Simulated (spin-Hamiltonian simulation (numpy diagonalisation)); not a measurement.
# Cd⁺: a simulated EPR spectrum

The curve is the simulated first-derivative EPR signal of Cd⁺ (an ion with a single 5s electron) in a powder at 9.5 GHz. The parameters are chosen ones, not those of a real sample.

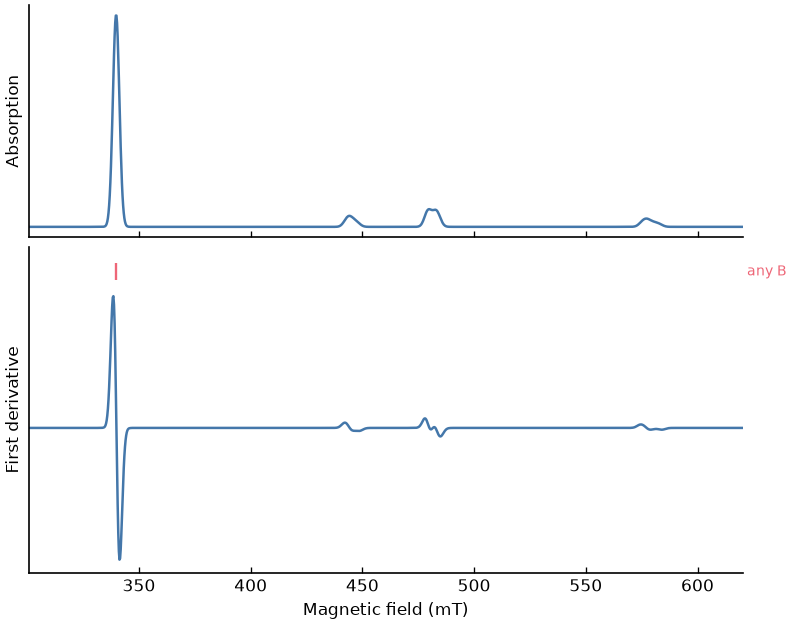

| parameter | value |
| --- | --- |
| electron spin S | 1/2 |
| g along x, y, z | 1.9968, 1.9968, 1.9968 |
| A(¹¹³Cd) along x, y, z (MHz) | −13930, −13830, −13860 |
| isotopes | natural |
| microwave frequency (GHz) | 9.5 |
| line width, peak to peak (mT) | 2.9 |

The mark above the curve shows the computed position, which hardly depends on the direction of the field, hyperfine splitting left out. A quarter of cadmium atoms have a nuclear spin (¹¹¹Cd and ¹¹³Cd, both 1/2). The hyperfine coupling to ¹¹³Cd, 13.9 GHz, is larger than the microwave quantum of 9.5 GHz, so its lines don't lie evenly about the field of 339.9 mT that g alone would give. Within the plot the strongest are computed at 483.0 and 577.2 mT for a field along z. ¹¹¹Cd, whose coupling is 4 % smaller, absorbs at 444.2 and 479.3 mT.
